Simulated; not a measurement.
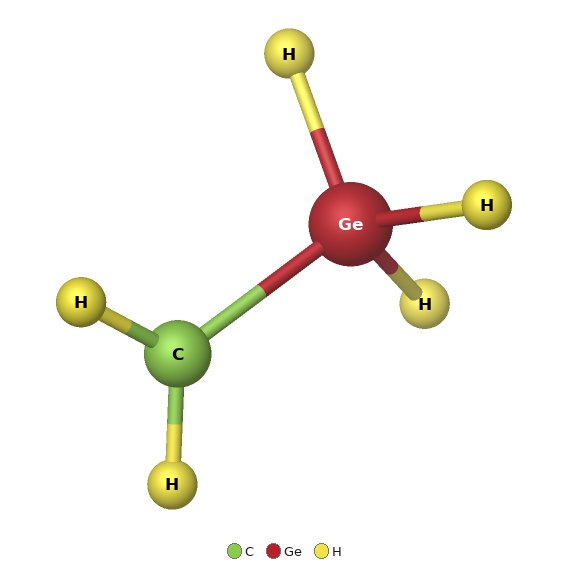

Charge 0, doublet. The computed structure is the end point of a PBE-D4/def2-SVP optimisation. No frequency run is at hand to confirm it as a minimum. Properties computed with UKS PBE-D4/def2-SVP.

Computed properties:

The species is CH₅Ge (`[CH2][GeH3]`).
- dipole moment: 0.53 D
- ⟨S²⟩ of the determinant: 0.754
- dispersion correction: −8.6 kJ/mol

The run behind this (7 atoms in its input) took 3.2 s of wall time on 4 threads (processor not recorded). The program was a development build.
